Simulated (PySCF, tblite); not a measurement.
# C₄H₅ClO: protonation, NMR shifts

Aim: compute the protonation, NMR shifts of C₄H₅ClO (`C=C(Cl)[C@@H]1CO1`).

Computed with tblite 0.8.0 and PySCF 2.14.0 and routines of our own; the level stands in each step. Atoms count from 0.

### 1 The system as given

11 atoms, charge 0, multiplicity 1; geometry from: start built from the parent or by distance geometry.

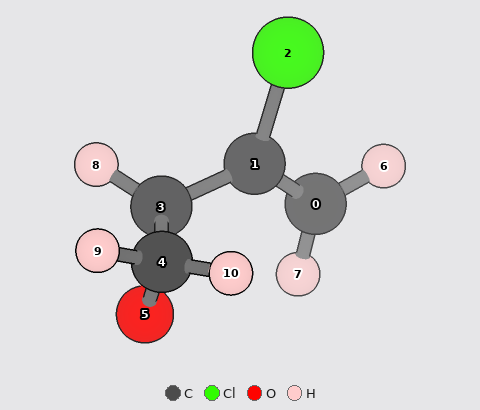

The starting geometry (carbon dark grey, chlorine green, oxygen red, hydrogen pink).

### 2 Geometry optimisation with GFN2-xTB

The job: settings as JSON, then the geometry in Å.

```
{"job": {"kind": "relax", "xc": "GFN2-xTB", "basis": "xTB"}, "charge": 0, "multiplicity": 1}
C      1.839400     0.206600     0.446700
C      0.699500     0.524900    -0.249600
Cl     0.497800     2.130800    -0.790400
C     -0.379800    -0.387900    -0.596200
C     -1.659600    -0.359100     0.237000
O     -0.796000    -1.490600     0.269300
H      2.585100     0.960900     0.654000
H      2.000500    -0.787800     0.819400
H     -0.456500    -0.592000    -1.643400
H     -2.603600    -0.469200    -0.298500
H     -1.715800     0.268700     1.099700
```

The run is started by

```sh
OMP_NUM_THREADS=1 python redox_run.py task.json out
```

The driver reads the jobs from task.json and runs them one after another.

Log:

```text
step      E/eV     max force
  0    -534.99875    3.816
  1    -535.17381    2.902
  2    -535.24188    0.673
  3    -535.25281    0.403
  4    -535.26251    0.241
  5    -535.26816    0.280
  6    -535.27056    0.150
  7    -535.27199    0.103
  8    -535.27344    0.125
  9    -535.27552    0.169
 10    -535.27786    0.166
 11    -535.28014    0.152
 12    -535.28212    0.139
 13    -535.28379    0.151
 14    -535.28527    0.134
 15    -535.28663    0.104
 16    -535.28799    0.162
 17    -535.28946    0.172
 18    -535.29070    0.111
 19    -535.29152    0.081
 20    -535.29212    0.065
 21    -535.29265    0.083
 22    -535.29306    0.070
 23    -535.29332    0.052
 24    -535.29351    0.049
 25    -535.29379    0.081
 26    -535.29432    0.131
 27    -535.29523    0.175
 28    -535.29659    0.205
 29    -535.29850    0.233
 30    -535.30138    0.275
 31    -535.30572    0.303
 32    -535.31085    0.256
 33    -535.31488    0.171
 34    -535.31783    0.120
 35    -535.31789    0.229
 36    -535.32054    0.131
 37    -535.32134    0.098
 38    -535.32274    0.073
 39    -535.32304    0.061
 40    -535.32342    0.049
 41    -535.32364    0.049
 42    -535.32384    0.039
 43    -535.32394    0.025
 44    -535.32401    0.021
 45    -535.32407    0.019
 46    -535.32412    0.017
 47    -535.32416    0.011
 48    -535.32417    0.009
```

The steps of the relaxation: (not every step is listed)

| step | energy from step 0 (eV) | largest force (eV/Å) |
| --- | --- | --- |
| 0 | 0.0000 | 3.8161 |
| 1 | -0.1751 | 2.9021 |
| 2 | -0.2431 | 0.6731 |
| 3 | -0.2541 | 0.4032 |
| 4 | -0.2638 | 0.2408 |
| 5 | -0.2694 | 0.2795 |
| 6 | -0.2718 | 0.1505 |
| 7 | -0.2732 | 0.1035 |
| 8 | -0.2747 | 0.1253 |
| 11 | -0.2814 | 0.1521 |
| 14 | -0.2865 | 0.1337 |
| 17 | -0.2907 | 0.1716 |
| 20 | -0.2934 | 0.0653 |
| 23 | -0.2946 | 0.0516 |
| 26 | -0.2956 | 0.1312 |
| 29 | -0.2998 | 0.2328 |
| 32 | -0.3121 | 0.2557 |
| 35 | -0.3191 | 0.2289 |
| 38 | -0.3240 | 0.0727 |
| 41 | -0.3249 | 0.0490 |
| 43 | -0.3252 | 0.0250 |
| 44 | -0.3253 | 0.0206 |
| 45 | -0.3253 | 0.0188 |
| 46 | -0.3254 | 0.0167 |
| 47 | -0.3254 | 0.0110 |
| 48 | -0.3254 | 0.0088 |

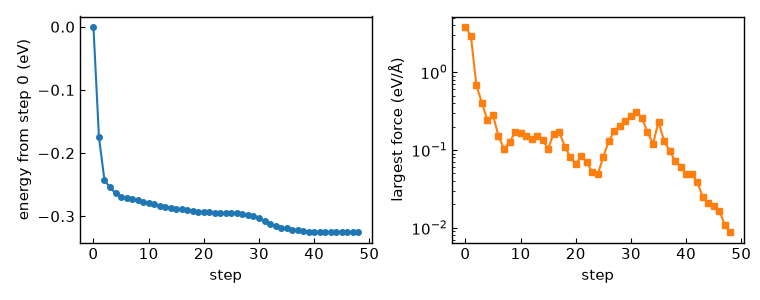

Energy and force, step by step.

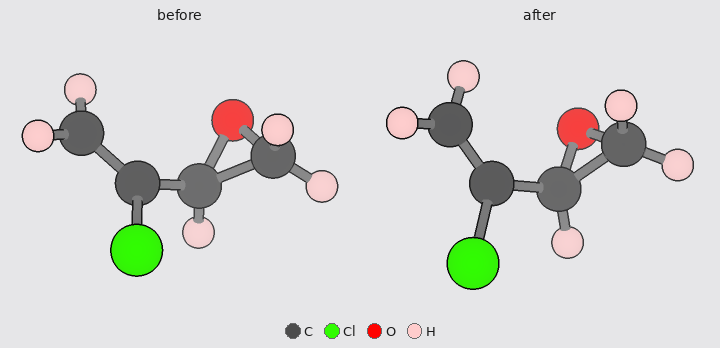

The geometry before (left) and after (right).

Distances of close pairs at the start and the end, largest changes first:

| bond | before (Å) | after (Å) | change (Å) |
| --- | --- | --- | --- |
| C3–O5 | 1.462 | 1.394 | -0.069 |
| C3–C4 | 1.527 | 1.471 | -0.056 |
| C0–C1 | 1.373 | 1.321 | -0.052 |
| C1–C3 | 1.455 | 1.485 | +0.030 |
| C4–O5 | 1.424 | 1.395 | -0.029 |
| C1–Cl2 | 1.706 | 1.731 | +0.025 |
| C3–H8 | 1.070 | 1.088 | +0.018 |
| C4–H10 | 1.068 | 1.084 | +0.015 |

The next job starts from the end point, and lists it.

### 3 Harmonic vibrations with GFN2-xTB

The job: settings as JSON, then the geometry in Å.

```
{"job": {"kind": "ir", "xc": "GFN2-xTB", "basis": "xTB"}, "charge": 0, "multiplicity": 1}
C      1.639471     0.259624     0.574365
C      0.742327     0.569168    -0.344726
Cl     0.844095     2.027034    -1.273054
C     -0.445943    -0.252822    -0.688384
C     -1.517558    -0.463492     0.297597
O     -0.610367    -1.470537    -0.031031
H      2.480072     0.891367     0.794436
H      1.542287    -0.664456     1.117139
H     -0.719282    -0.243717    -1.740985
H     -2.535309    -0.609221    -0.045356
H     -1.408944    -0.037607     1.288071
```

Log:

```text
mode    cm-1     km/mol
  1      52.3      5.95
  2     209.9      6.75
  3     229.8      0.34
  4     320.5      0.27
  5     422.4      9.63
  6     549.8      2.82
  7     695.5      4.52
  8     701.1      0.64
  9     839.3      1.60
 10     883.3     29.27
 11     976.8     16.54
 12     998.1      3.35
 13    1016.0     28.45
 14    1050.1      4.63
 15    1081.9     12.34
 16    1110.6     17.70
 17    1126.8     28.92
 18    1262.1      9.84
 19    1358.0      4.25
 20    1391.2      5.00
 21    1473.4      9.76
 22    1687.4     36.77
 23    2995.1     19.28
 24    3035.2     16.75
 25    3046.0     25.15
 26    3116.7      0.62
 27    3158.7      8.14
ZPE 208.078  H(298)-E 226.839  G(298)-E 128.352 kJ/mol  S 330.33 J/(mol K)
```

Which atoms move in the most intense modes:

| cm⁻¹ | km/mol | atoms |
| --- | --- | --- |
| 883 | 29.3 | H7 38 %, H6 38 %, C0 22 % |
| 1016 | 28.4 | O5 31 %, C3 25 %, C4 22 %, H10 13 % |
| 1111 | 17.7 | H9 29 %, H8 18 %, H10 16 %, C4 14 % |
| 1127 | 28.9 | C1 25 %, H8 15 %, H10 15 % |
| 1687 | 36.8 | C1 53 %, C0 41 % |
| 2995 | 19.3 | H8 91 % |
| 3035 | 16.8 | H9 74 %, H10 22 % |
| 3046 | 25.1 | H10 70 %, H9 19 % |

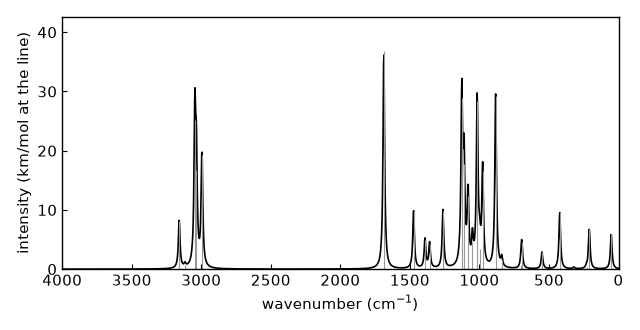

The infrared spectrum from these modes, unscaled. Lines are broadened to a width of 14 cm⁻¹ (Lorentzian).

### 4 Geometry optimisation at PBE0-D3(BJ)/def2-SVP

Settings changed since step 3:

```diff
@@ -1,2 +1,2 @@
-{"job": {"kind": "ir", "xc": "GFN2-xTB", "basis": "xTB"}, "charge": 0, "multiplicity": 1}
+{"job": {"xc": "PBE0", "basis": "def2-SVP", "d3": "d3bj", "grid": 1, "kind": "geom"}, "charge": 0, "multiplicity": 1}
 C      1.639471     0.259624     0.574365
```

Log:

```text
step   0  E = -690.06468944  max force = 0.010885
step   1  E = -690.06612324  max force = 0.001530
step   2  E = -690.06616264  max force = 0.000226
step   3  E = -690.06616898  max force = 0.000128
optimisation converged
```

Run time: 30 s. Hardware: 1 thread of Arm Neoverse N1, shared host; peak memory 0.47 GiB.

Along the way:

| step | energy from step 0 (eV) | largest force component (eV/Å) |
| --- | --- | --- |
| 0 | 0.0000 | 0.5597 |
| 1 | -0.0390 | 0.0787 |
| 2 | -0.0401 | 0.0116 |
| 3 | -0.0403 | 0.0066 |

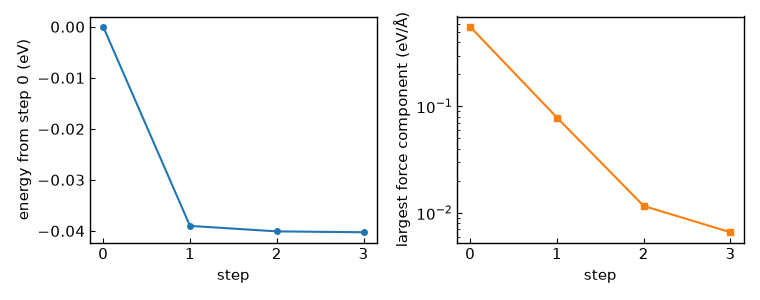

Energy and largest force along the relaxation.

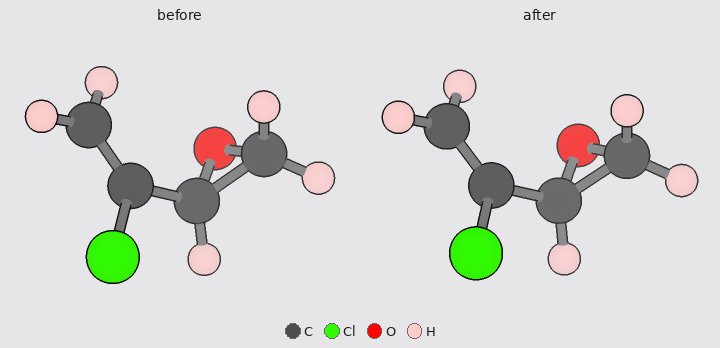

Before and after, at one scale.

Close pairs (by a distance rule), those that changed most:

| bond | before (Å) | after (Å) | change (Å) |
| --- | --- | --- | --- |
| C0–H6 | 1.074 | 1.090 | +0.016 |
| C0–H7 | 1.076 | 1.092 | +0.016 |
| C4–O5 | 1.395 | 1.410 | +0.016 |
| C4–H10 | 1.084 | 1.097 | +0.013 |
| C4–H9 | 1.084 | 1.097 | +0.013 |
| C3–H8 | 1.088 | 1.099 | +0.012 |
| C0–C1 | 1.321 | 1.331 | +0.010 |
| C3–O5 | 1.394 | 1.403 | +0.009 |

The end geometry stands in the next job.

| at the end point | value |
| --- | --- |
| point group (found at 0.08 Å tolerance) | C1 |
| rotational constants (GHz, main isotopes) | 5.984, 1.931, 1.587 |
| dipole moment (D) | 1.02 |

### 5 Harmonic vibrations (C4H5ClO): PBE0-D3(BJ)/def2-SVP

The job: settings as JSON, then the geometry in Å.

```
{"job": {"xc": "PBE0", "basis": "def2-SVP", "d3": "d3bj", "grid": 2, "kind": "hessian"}, "charge": 0, "multiplicity": 1}
C      1.692937     0.172356     0.525573
C      0.750061     0.555273    -0.332409
Cl     0.814837     2.071241    -1.176203
C     -0.459836    -0.240066    -0.667036
C     -1.554470    -0.384586     0.301300
O     -0.640334    -1.429669     0.053590
H      2.555661     0.800677     0.749288
H      1.587044    -0.800283     1.010582
H     -0.698859    -0.287249    -1.738838
H     -2.577952    -0.550429    -0.057778
H     -1.460358     0.108285     1.276886
```

Log:

```text
coarse grid: 10160 points
cycle   1  E = -689.9118722770  dE =  8.898e-01  |g| = 5.750e-01  |ddm| = 3.584e+00
cycle   2  E = -689.7795573313  dE =  1.323e-01  |g| = 9.937e-01  |ddm| = 1.516e+00
cycle   3  E = -689.9796756296  dE = -2.001e-01  |g| = 7.440e-02  |ddm| = 1.061e+00
cycle   4  E = -689.9809289922  dE = -1.253e-03  |g| = 2.760e-02  |ddm| = 1.281e-01
cycle   5  E = -689.9810791473  dE = -1.502e-04  |g| = 1.487e-02  |ddm| = 4.277e-02
cycle   6  E = -689.9811300299  dE = -5.088e-05  |g| = 2.014e-03  |ddm| = 1.522e-02
cycle   7  E = -689.9811309416  dE = -9.117e-07  |g| = 3.570e-04  |ddm| = 2.289e-03
final grid: 94648 points
cycle   8  E = -690.0661686991  dE = -1.519e-05  |g| = 9.197e-03  |ddm| = 2.487e-02
cycle   9  E = -690.0661444136  dE =  2.429e-05  |g| = 1.456e-02  |ddm| = 2.023e-02
cycle  10  E = -690.0661861682  dE = -4.175e-05  |g| = 1.391e-03  |ddm| = 1.318e-02
cycle  11  E = -690.0661866059  dE = -4.377e-07  |g| = 2.668e-04  |ddm| = 1.567e-03
cycle  12  E = -690.0661866236  dE = -1.774e-08  |g| = 9.531e-05  |ddm| = 4.061e-04
cycle  13  E = -690.0661866258  dE = -2.119e-09  |g| = 3.183e-05  |ddm| = 1.238e-04
cycle  14  E = -690.0661866260  dE = -2.452e-10  |g| = 6.280e-06  |ddm| = 4.676e-05
cycle  15  E = -690.0661866260  dE = -2.046e-12  |g| = 1.968e-06  |ddm| = 8.944e-06
converged SCF energy = -690.0661866260

mode    cm-1
  1      89.3
  2     224.4
  3     249.7
  4     349.7
  5     458.4
  6     588.6
  7     725.5
  8     738.2
  9     842.1
 10     916.3
 11     944.6
 12     979.0
 13    1038.0
 14    1100.2
 15    1148.4
 16    1163.2
 17    1176.7
 18    1289.9
 19    1371.7
 20    1438.6
 21    1528.2
 22    1734.6
 23    3109.5
 24    3141.0
 25    3187.0
 26    3217.3
 27    3303.7
ZPE 215.651  H(298)-E 233.712  G(298)-E 136.561 kJ/mol  S 325.84 J/(mol K)
```

It took 5.1 min on 1 thread of Arm Neoverse N1, shared host; peak memory 1.6 GiB.

Zero-point energy 215.65 kJ/mol (xTB gave 208.08).

### 6 Single point (C4H5ClO): PBE0-D3(BJ)/def2-TZVP

Geometry: PBE0-D3(BJ)/def2-SVP.

Settings changed since step 5:

```diff
@@ -1,2 +1,2 @@
-{"job": {"xc": "PBE0", "basis": "def2-SVP", "d3": "d3bj", "grid": 2, "kind": "hessian"}, "charge": 0, "multiplicity": 1}
+{"job": {"kind": "sp", "xc": "PBE0", "basis": "def2-TZVP", "d3": "d3bj", "grid": 2}, "charge": 0, "multiplicity": 1}
 C      1.692937     0.172356     0.525573
```

Log:

```text
coarse grid: 10160 points
cycle   1  E = -690.4210217624  dE =  9.281e-01  |g| = 5.931e-01  |ddm| = 2.615e+00
cycle   2  E = -690.2802866336  dE =  1.407e-01  |g| = 1.043e+00  |ddm| = 1.375e+00
cycle   3  E = -690.4882787128  dE = -2.080e-01  |g| = 8.942e-02  |ddm| = 9.984e-01
cycle   4  E = -690.4899831515  dE = -1.704e-03  |g| = 3.298e-02  |ddm| = 1.219e-01
cycle   5  E = -690.4901989902  dE = -2.158e-04  |g| = 1.463e-02  |ddm| = 3.735e-02
cycle   6  E = -690.4902445752  dE = -4.559e-05  |g| = 3.801e-03  |ddm| = 1.295e-02
cycle   7  E = -690.4902474549  dE = -2.880e-06  |g| = 7.574e-04  |ddm| = 2.841e-03
final grid: 94648 points
cycle   8  E = -690.4822728444  dE = -4.443e-05  |g| = 1.038e-02  |ddm| = 5.543e-02
cycle   9  E = -690.4822441810  dE =  2.866e-05  |g| = 1.622e-02  |ddm| = 1.618e-02
cycle  10  E = -690.4822922405  dE = -4.806e-05  |g| = 1.893e-03  |ddm| = 1.102e-02
cycle  11  E = -690.4822929131  dE = -6.726e-07  |g| = 4.203e-04  |ddm| = 1.822e-03
cycle  12  E = -690.4822929502  dE = -3.700e-08  |g| = 1.674e-04  |ddm| = 4.384e-04
cycle  13  E = -690.4822929568  dE = -6.613e-09  |g| = 5.015e-05  |ddm| = 1.663e-04
converged SCF energy = -690.4822929568
```

It took 26 s on 1 thread of Arm Neoverse N1, shared host; peak memory 0.68 GiB.

Orbitals, density, ELF and potential are computed afterwards from the orbital file.

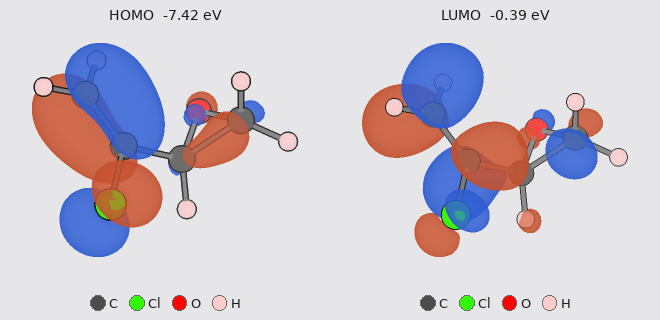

PBE0/def2-TZVP orbitals near the gap, drawn at the value that encloses 70 % of each; the two colours are the two signs.

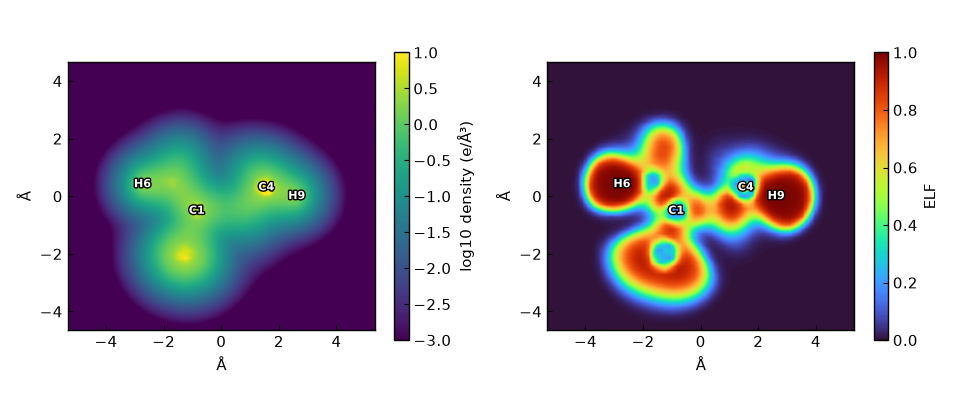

Density (left) and ELF (right) in a plane through or near 4 of the atoms.

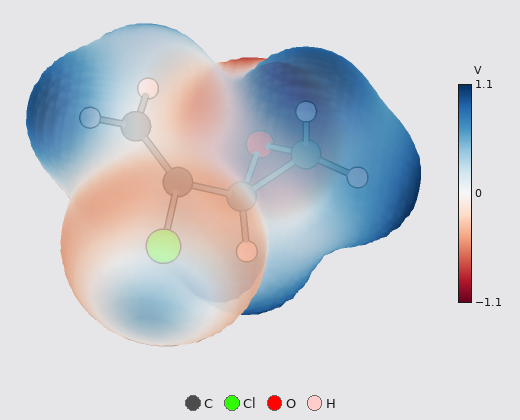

Electrostatic potential on the surface of density 0.002 e/bohr³; red is low, blue high. It runs from -1.10 V near O5 to 1.08 V near H9.

(Continued in part 2 of 4.)
